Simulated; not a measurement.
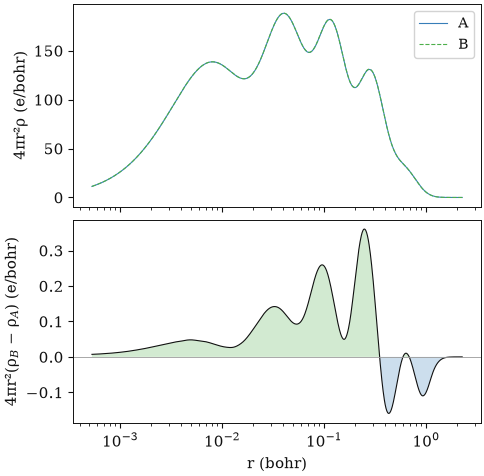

The Am²⁴⁺ ion in [Xe] 4f14 5d3 (high spin) was computed by two methods: AM05; HCTH/407. Both runs are scalar-relativistic, spin-polarised and spherical. Computed with the in-house radial solver.

The plot shows both radial densities and the radial density of run B less that of run A; on the logarithmic r axis, areas aren't charges.

A is AM05 and B is HCTH/407.

### Where does the charge move between the methods?

B holds 0.064 electrons more than A where the difference is positive (most at r = 0.25 bohr) and as many fewer where it is negative (most at r = 0.43 bohr), out of 71 electrons.

Run times: of two timed runs behind this, the shorter took 0.2 s of wall time and the longer 0.22 s, on one thread (processor not recorded).
